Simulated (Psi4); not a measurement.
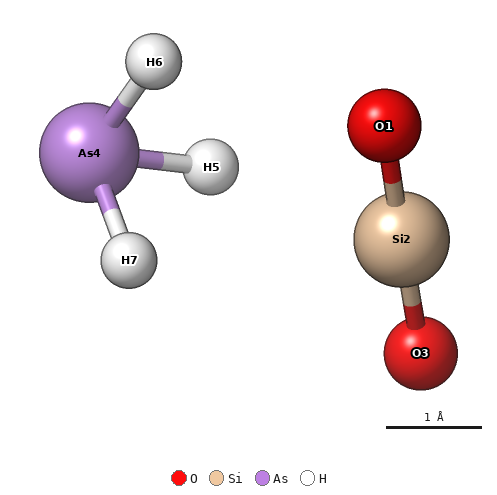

**Figure 1.** The input geometry (ball-and-stick view, seen at a tilt; atoms are numbered from 1 in the order of the input).

Interaction calculation of SiAsH$_{3}$O$_{2}$ (part 1 of 3)

System: SiAsH$_{3}$O$_{2}$, SMILES O=[Si]=O.[AsH3].
Method: BLYP/aug-cc-pVDZ, RKS (Psi4 1.11).

The geometry comes from this level: GFN2-xTB.

**The input (input.inp)**
```
memory 1.6 GB

molecule dimer {
  0 1
  O     -1.560310     0.905070     1.379680
  Si    -1.655140    -0.362510     0.599050
  O     -1.769120    -1.635210    -0.170320
  --
  0 1
  As     1.804580     0.405690    -0.763060
  H      1.487770    -0.867300    -0.041100
  H      1.248970     1.182970     0.384140
  H      0.443260     0.371310    -1.388390
  units angstrom
  symmetry c1
  no_reorient
  no_com
}

set {
  basis        aug-cc-pVDZ
  reference    rks
  df_basis_scf def2-universal-jkfit
}

energy("blyp", bsse_type=['cp', 'nocp'])
print_variables()
```

Launch command:
```bash
psi4 input.inp input.out -n 1
```

**Log**
```
Psi4 1.11 release

  //>>>>>>>>>>>>>>>>>>>>>>>>>>>>>>>>>>>//
  //   ManyBody Setup: N-Body Levels 2 //
  //<<<<<<<<<<<<<<<<<<<<<<<<<<<<<<<<<<<//

    Model chemistry "(auto)" (§A):          5
        Number of 1-body computations:      4 (nocp: 2, cp: 2, vmfc_compute: 0)
        Number of 2-body computations:      1 (nocp: 1, cp: 1, vmfc_compute: 0)

    -----------------------------------------------------------------------
                               Psi4 1.11 release

    h
    h
    h

    -----------------------------------------------------------------------

    Memory:     1.5 GiB
    Threads:    1
                ecpint, einsums, f̶o̶r̶t̶e̶, gauxc, gcp, g̶d̶m̶a̶, geometric, g̶p̶u̶_̶d̶f̶c̶c̶,
                i̶n̶t̶e̶g̶r̶a̶t̶o̶r̶x̶x̶, i̶p̶i̶, libefp, m̶d̶i̶, m̶p̶2̶d̶, m̶r̶c̶c̶, ooo,
                o̶p̶e̶n̶f̶e̶r̶m̶i̶o̶n̶p̶s̶i̶4̶, pcmsolver, p̶s̶i̶4̶f̶o̶c̶k̶c̶i̶, p̶s̶i̶x̶a̶s̶,
                p̶y̶e̶i̶n̶s̶u̶m̶s̶, r̶e̶s̶p̶, s̶i̶m̶i̶n̶t̶, s̶n̶s̶m̶p̶2̶,
                v̶2̶r̶d̶m̶_̶c̶a̶s̶s̶c̶f̶

   => Loading Basis Set <=

    Name: AUG-CC-PVDZ
    Role: ORBITAL
    Keyword: BASIS

         ---------------------------------------------------------
                                   SCF
                              RKS Reference
                        1 Threads,   1525 MiB Core
         ---------------------------------------------------------

  ==> Geometry <==

    Molecular point group: c1
    Full point group: C1

    Geometry (in Bohr), charge = 0, multiplicity = 1:

       Center              X                  Y                   Z               Mass
    ------------   -----------------  -----------------  -----------------  -----------------
         O           -2.948558570813     1.710334424368     2.607217340772    15.994914619570
         SI          -3.127761299290    -0.685044617740     1.132040435456    27.976926534650
         O           -3.343152283070    -3.090099057610    -0.321858153688    15.994914619570

  Running in c1 symmetry.

  Rotational constants: A =      0.23834  B =      0.08627  C =      0.06334 [cm^-1]
  Rotational constants: A =   7145.20000  B =   2586.22015  C =   1898.90760 [MHz]
  Nuclear repulsion =   90.821018419410478

  Charge       = 0
  Multiplicity = 1
  Electrons    = 30
  Nalpha       = 15
  Nbeta        = 15

  ==> Algorithm <==

  SCF Algorithm Type is DF.
  DIIS enabled.
  MOM disabled.
  Fractional occupation disabled.
  Guess Type is SAD.
  Energy threshold   = 1.00e-06
  Density threshold  = 1.00e-06
  Integral threshold = 1.00e-12

  ==> Primary Basis <==

  Basis Set: AUG-CC-PVDZ
    Blend: AUG-CC-PVDZ
    Number of shells: 29
    Number of basis functions: 73
    Number of Cartesian functions: 79
    Spherical Harmonics?: true
    Max angular momentum: 2

  ==> DFT Potential <==

   => LibXC <=

    Version 7.1.2

   => Composite Functional: BLYP <=

    BLYP GGA Exchange-Correlation Functional

    Deriv               =              1
    GGA                 =           TRUE
    Meta                =          FALSE

    Exchange Hybrid     =          FALSE
    MP2 Hybrid          =          FALSE

   => Exchange Functionals <=

    1.0000     XC_GGA_X_B88

   => Correlation Functionals <=

    1.0000     XC_GGA_C_LYP

   => LibXC Density Thresholds  <==

    XC_GGA_C_LYP:  1.00E-14
    XC_GGA_X_B88:  1.00E-15

   => Molecular Quadrature <=

    Radial Scheme          =       TREUTLER
    Pruning Scheme         =           NONE
    Nuclear Scheme         =       TREUTLER

    Blocking Scheme        =         OCTREE
    BS radius alpha        =              1
    Pruning alpha          =              1
    Radial Points          =             75
    Spherical Points       =            302
    Total Points           =          66340
    Total Blocks           =            564
    Max Points             =            256
    Max Functions          =             73
    Weights Tolerance      =       1.00E-15

   => Loading Basis Set <=

    Name: DEF2-UNIVERSAL-JKFIT
    Role: JKFIT
    Keyword: DF_BASIS_SCF

  ==> Integral Setup <==

  DFHelper Memory: AOs need 0.013 GiB; user supplied 0.992 GiB.
  SCF_SUBTYPE=INCORE selected. In-core MEM_DF algorithm will be used.
  Using in-core AOs.

  ==> MemDFJK: Density-Fitted J/K Matrices <==

    J tasked:                   Yes
    K tasked:                    No
    wK tasked:                   No
    Memory [MiB]:              1015
    Algorithm:                 Core
    Schwarz Cutoff:           1E-12
    Mask sparsity (%):       0.0000
    Fitting Condition:        1E-10

   => Auxiliary Basis Set <=

  Basis Set: DEF2-UNIVERSAL-JKFIT
    Blend: DEF2-UNIVERSAL-JKFIT
    Number of shells: 88
    Number of basis functions: 282
    Number of Cartesian functions: 341
    Spherical Harmonics?: true
    Max angular momentum: 4

  Cached 100.0% of DFT collocation blocks in 0.126 [GiB].

  Minimum eigenvalue in the overlap matrix is 7.9141041738E-04.
  Reciprocal condition number of the overlap matrix is 1.5889234775E-04.
    Using symmetric orthogonalization.

  ==> Pre-Iterations <==

  SCF Guess: Superposition of Atomic Densities via on-the-fly atomic UHF (no occupation information).

   -------------------------
    Irrep   Nso     Nmo
   -------------------------
     A         73      73
   -------------------------
    Total      73      73
   -------------------------

  ==> Iterations <==

                           Total Energy        Delta E     RMS |[F,P]|

   @DF-RKS iter SAD:  -439.49336770915318   -4.39493e+02   0.00000e+00
   @DF-RKS iter   1:  -439.30475759303374    1.88610e-01   1.72740e-02 ADIIS/DIIS
   @DF-RKS iter   2:  -435.25745627482775    4.04730e+00   3.95245e-02 ADIIS/DIIS
   @DF-RKS iter   3:  -439.92370788548141   -4.66625e+00   3.60553e-03 ADIIS/DIIS
   @DF-RKS iter   4:  -439.94246980501566   -1.87619e-02   1.32639e-03 ADIIS/DIIS
   @DF-RKS iter   5:  -439.94609416199023   -3.62436e-03   6.19380e-04 ADIIS/DIIS
   @DF-RKS iter   6:  -439.94685220632186   -7.58044e-04   1.93241e-04 ADIIS/DIIS
   @DF-RKS iter   7:  -439.94691905509950   -6.68488e-05   8.48880e-05 DIIS
   @DF-RKS iter   8:  -439.94693464873473   -1.55936e-05   1.97447e-06 DIIS
   @DF-RKS iter   9:  -439.94693466064155   -1.19068e-08   7.30195e-07 DIIS
  Energy and wave function converged.

  ==> Post-Iterations <==

   Electrons on quadrature grid:
      Ntotal   =   30.0000058530 ; deviation = 5.853e-06

    Orbital Energies [Eh]
    ---------------------

    Doubly Occupied:

       1A    -65.587446     2A    -18.829276     3A    -18.829266
       4A     -5.159629     5A     -3.579485     6A     -3.579485
       7A     -3.575536     8A     -0.919733     9A     -0.895633
      10A     -0.423308    11A     -0.357760    12A     -0.346901
      13A     -0.346901    14A     -0.305673    15A     -0.305670

    Virtual:

      16A     -0.152766    17A     -0.056500    18A     -0.056445
      19A      0.017393    20A      0.024944    21A      0.031193
      22A      0.031246    23A      0.091745    24A      0.091746
      25A      0.112950    26A      0.121420    27A      0.121421
      28A      0.166506    29A      0.179851    30A      0.179866
      31A      0.188174    32A      0.213753    33A      0.300089
      34A      0.300096    35A      0.357403    36A      0.369054
      37A      0.369253    38A      0.401981    39A      0.454617
      40A      0.454617    41A      0.580524    42A      0.580594
      43A      0.619037    44A      0.677342    45A      0.713765
      46A      0.713766    47A      0.874416    48A      0.874417
      49A      0.980890    50A      0.980955    51A      1.001080
      52A      1.001105    53A      1.001811    54A      1.120721
      55A      1.132166    56A      1.132250    57A      1.202501
      58A      1.284075    59A      1.550741    60A      1.579945
      61A      1.580038    62A      2.747848    63A      2.797884
      64A      3.077956    65A      3.077976    66A      3.147203
      67A      3.147224    68A      3.184013    69A      3.184153
      70A      3.190071    71A      3.198865    72A      3.198869
      73A      3.350645

    Final Occupation by Irrep:
              A
    DOCC [    15 ]
    NA   [    15 ]
    NB   [    15 ]

  @DF-RKS Final Energy:  -439.94693466064155

   => Energetics <=

    Nuclear Repulsion Energy =             90.8210184194104784
    One-Electron Energy =                -788.1862248257428973
    Two-Electron Energy =                 295.5059500314237653
    DFT Exchange-Correlation Energy =     -38.0876782857329417
    Empirical Dispersion Energy =           0.0000000000000000
    VV10 Nonlocal Energy =                  0.0000000000000000
    Total Energy =                       -439.9469346606415456

Computation Completed

Properties will be evaluated at   0.000000,   0.000000,   0.000000 [a0]

Properties computed using the SCF density matrix

 Multipole Moments:

 ------------------------------------------------------------------------------------
     Multipole            Electronic (a.u.)      Nuclear  (a.u.)        Total (a.u.)
 ------------------------------------------------------------------------------------

 L = 1.  Multiply by 2.5417464519 to convert [e a0] to [Debye]
 Dipole X            :         94.1400114          -94.1223450            0.0176664
 Dipole Y            :         20.6334437          -20.6287417            0.0047020
 Dipole Z            :        -34.1418416           34.1314396           -0.0104020
 Magnitude           :                                                    0.0210336

 ------------------------------------------------------------------------------------

	total time  =          1 seconds =       0.02 minutes

    Psi4 run time: 0:00:01.32

    -----------------------------------------------------------------------
                               Psi4 1.11 release

    h
    h
    h

    -----------------------------------------------------------------------

    Memory:     1.5 GiB
    Threads:    1
                ecpint, einsums, f̶o̶r̶t̶e̶, gauxc, gcp, g̶d̶m̶a̶, geometric, g̶p̶u̶_̶d̶f̶c̶c̶,
                i̶n̶t̶e̶g̶r̶a̶t̶o̶r̶x̶x̶, i̶p̶i̶, libefp, m̶d̶i̶, m̶p̶2̶d̶, m̶r̶c̶c̶, ooo,
                o̶p̶e̶n̶f̶e̶r̶m̶i̶o̶n̶p̶s̶i̶4̶, pcmsolver, p̶s̶i̶4̶f̶o̶c̶k̶c̶i̶, p̶s̶i̶x̶a̶s̶,
                p̶y̶e̶i̶n̶s̶u̶m̶s̶, r̶e̶s̶p̶, s̶i̶m̶i̶n̶t̶, s̶n̶s̶m̶p̶2̶,
                v̶2̶r̶d̶m̶_̶c̶a̶s̶s̶c̶f̶

  ==> Geometry <==

    Molecular point group: c1
    Full point group: C1

    Geometry (in Bohr), charge = 0, multiplicity = 1:

       Center              X                  Y                   Z               Mass
    ------------   -----------------  -----------------  -----------------  -----------------
         AS           3.410161971479     0.766642991837    -1.441974417292    74.921594570000
         H            2.811477837672    -1.638959468610    -0.077667743756     1.007825032230
         H            2.360211238913     2.235489314633     0.725919393833     1.007825032230
         H            0.837640002370     0.701674207644    -2.623676855324     1.007825032230

  Running in c1 symmetry.

  Rotational constants: A =      3.76576  B =      0.05507  C =      0.05507 [cm^-1]
  Rotational constants: A = 112894.51274  B =   1651.02984  C =   1651.01263 [MHz]
  Nuclear repulsion =   35.766045265881381

  Charge       = 0
  Multiplicity = 1
  Electrons    = 36
  Nalpha       = 18
  Nbeta        = 18

  ==> Primary Basis <==

  Basis Set: AUG-CC-PVDZ
    Blend: AUG-CC-PVDZ
    Number of shells: 29
    Number of basis functions: 63
    Number of Cartesian functions: 66
    Spherical Harmonics?: true
    Max angular momentum: 2

   => Molecular Quadrature <=

    Radial Scheme          =       TREUTLER
    Pruning Scheme         =           NONE
    Nuclear Scheme         =       TREUTLER

    Blocking Scheme        =         OCTREE
    BS radius alpha        =              1
    Pruning alpha          =              1
    Radial Points          =             75
    Spherical Points       =            302
    Total Points           =          88634
    Total Blocks           =            704
    Max Points             =            256
    Max Functions          =             63
    Weights Tolerance      =       1.00E-15

  ==> Integral Setup <==

  DFHelper Memory: AOs need 0.011 GiB; user supplied 0.956 GiB.
  SCF_SUBTYPE=INCORE selected. In-core MEM_DF algorithm will be used.
  Using in-core AOs.

  ==> MemDFJK: Density-Fitted J/K Matrices <==

    J tasked:                   Yes
    K tasked:                    No
    wK tasked:                   No
    Memory [MiB]:               979
    Algorithm:                 Core
    Schwarz Cutoff:           1E-12
    Mask sparsity (%):       0.0000
    Fitting Condition:        1E-10

   => Auxiliary Basis Set <=

  Basis Set: DEF2-UNIVERSAL-JKFIT
    Blend: DEF2-UNIVERSAL-JKFIT
    Number of shells: 78
    Number of basis functions: 320
    Number of Cartesian functions: 431
    Spherical Harmonics?: true
    Max angular momentum: 5

  Cached 100.0% of DFT collocation blocks in 0.161 [GiB].

  Minimum eigenvalue in the overlap matrix is 3.2723238151E-04.
  Reciprocal condition number of the overlap matrix is 4.7683464159E-05.
    Using symmetric orthogonalization.

  ==> Pre-Iterations <==

  SCF Guess: Superposition of Atomic Densities via on-the-fly atomic UHF (no occupation information).

   -------------------------
    Irrep   Nso     Nmo
   -------------------------
     A         63      63
   -------------------------
    Total      63      63
   -------------------------

  ==> Iterations <==

                           Total Energy        Delta E     RMS |[F,P]|

   @DF-RKS iter SAD: -2234.69404859353290   -2.23469e+03   0.00000e+00
   @DF-RKS iter   1: -2237.01655067894671   -2.32250e+00   1.93158e-02 ADIIS/DIIS
   @DF-RKS iter   2: -2236.82105923242943    1.95491e-01   2.31372e-02 ADIIS/DIIS
   @DF-RKS iter   3: -2237.66339426564855   -8.42335e-01   1.11487e-03 ADIIS/DIIS
   @DF-RKS iter   4: -2237.66335388205198    4.03836e-05   1.11482e-03 ADIIS/DIIS
   @DF-RKS iter   5: -2237.66787592432047   -4.52204e-03   5.44096e-05 DIIS
   @DF-RKS iter   6: -2237.66788650117314   -1.05769e-05   7.77770e-06 DIIS
   @DF-RKS iter   7: -2237.66788668094159   -1.79768e-07   2.27315e-06 DIIS
   @DF-RKS iter   8: -2237.66788669725383   -1.63122e-08   8.24867e-07 DIIS
  Energy and wave function converged.

  ==> Post-Iterations <==

   Electrons on quadrature grid:
      Ntotal   =   36.0000063723 ; deviation = 6.372e-06

    Final Occupation by Irrep:
              A
    DOCC [    18 ]
    NA   [    18 ]
    NB   [    18 ]

  @DF-RKS Final Energy: -2237.66788669725383

   => Energetics <=

    Nuclear Repulsion Energy =             35.7660452658813810
    One-Electron Energy =               -3186.1199106070534981
    Two-Electron Energy =                 996.8162310700582793
    DFT Exchange-Correlation Energy =     -84.1302524261400606
    Empirical Dispersion Energy =           0.0000000000000000
    VV10 Nonlocal Energy =                  0.0000000000000000
    Total Energy =                      -2237.6678866972538344

Computation Completed

Properties will be evaluated at   0.000000,   0.000000,   0.000000 [a0]

Properties computed using the SCF density matrix

 Multipole Moments:

 ------------------------------------------------------------------------------------
     Multipole            Electronic (a.u.)      Nuclear  (a.u.)        Total (a.u.)
 ------------------------------------------------------------------------------------

 L = 1.  Multiply by 2.5417464519 to convert [e a0] to [Debye]
 Dipole X            :       -118.6137553          118.5446741           -0.0690812
 Dipole Y            :        -26.6115535           26.5974228           -0.0141307
 Dipole Z            :         49.6016434          -49.5605810            0.0410624
 Magnitude           :                                                    0.0815966

 ------------------------------------------------------------------------------------

	total time  =          2 seconds =       0.03 minutes

    Psi4 run time: 0:00:01.49

    -----------------------------------------------------------------------
                               Psi4 1.11 release

    h
    h
    h

    -----------------------------------------------------------------------

    Memory:     1.5 GiB
    Threads:    1
                ecpint, einsums, f̶o̶r̶t̶e̶, gauxc, gcp, g̶d̶m̶a̶, geometric, g̶p̶u̶_̶d̶f̶c̶c̶,
                i̶n̶t̶e̶g̶r̶a̶t̶o̶r̶x̶x̶, i̶p̶i̶, libefp, m̶d̶i̶, m̶p̶2̶d̶, m̶r̶c̶c̶, ooo,
                o̶p̶e̶n̶f̶e̶r̶m̶i̶o̶n̶p̶s̶i̶4̶, pcmsolver, p̶s̶i̶4̶f̶o̶c̶k̶c̶i̶, p̶s̶i̶x̶a̶s̶,
                p̶y̶e̶i̶n̶s̶u̶m̶s̶, r̶e̶s̶p̶, s̶i̶m̶i̶n̶t̶, s̶n̶s̶m̶p̶2̶,
                v̶2̶r̶d̶m̶_̶c̶a̶s̶s̶c̶f̶

  ==> Geometry <==

    Molecular point group: c1
    Full point group: C1

    Geometry (in Bohr), charge = 0, multiplicity = 1:
```

Timing: the Psi4 run behind this (7 atoms in its input) took 21 s on one thread of AMD EPYC 9B45 (Zen 5). The host was shared with other jobs, which can slow a run.
